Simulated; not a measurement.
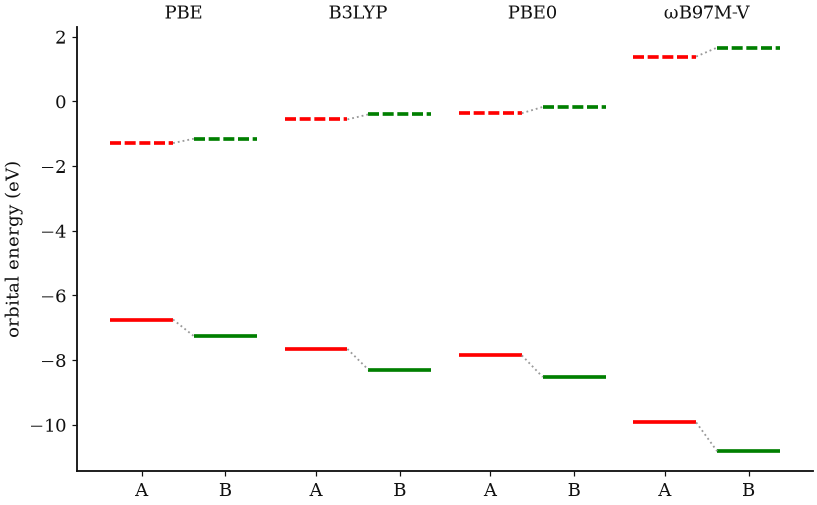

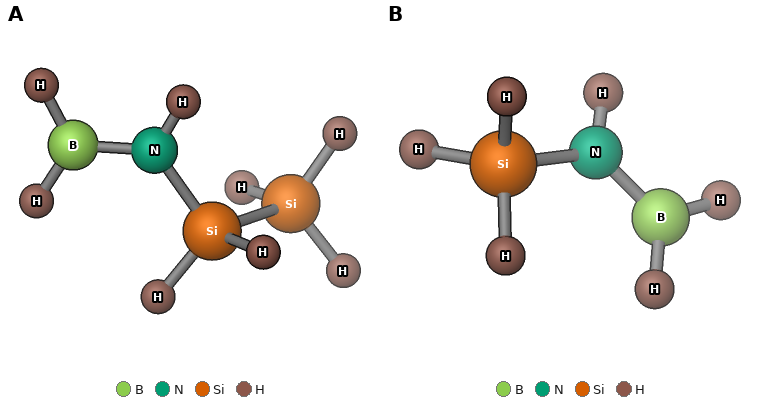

One change: A, BSi₂NH₈ (SMILES BN[SiH2][SiH3]), becomes B, BSiNH₆ (SMILES BN[SiH3]). SiH₃ on Si is replaced by H. HOMO (solid) and LUMO (dashed) computed in def2-TZVPP at PBE0-D4/def2-TZVP geometries, both minima by their frequencies, gas phase. Empty levels above zero depend strongly on the basis.

**What does the change do to HOMO and LUMO?**

PBE: the HOMO falls by 0.52 eV, the LUMO rises by 0.14 eV, and the separation goes from 5.46 to 6.11 eV. B3LYP: the HOMO falls by 0.64 eV, the LUMO rises by 0.15 eV, and the separation goes from 7.10 to 7.89 eV. PBE0: the HOMO falls by 0.67 eV, the LUMO rises by 0.19 eV, and the separation goes from 7.49 to 8.35 eV. ωB97M-V: the HOMO falls by 0.89 eV, the LUMO rises by 0.28 eV, and the separation goes from 11.31 to 12.48 eV.

**Do the functionals agree on the effect?**

They agree on the direction for both levels; the HOMO shift lies between −0.89 and −0.52 eV and the LUMO shift between 0.14 and 0.28 eV, while the separations themselves differ by up to 6.4 eV between functionals.

Caveats: one conformer of each flexible molecule.
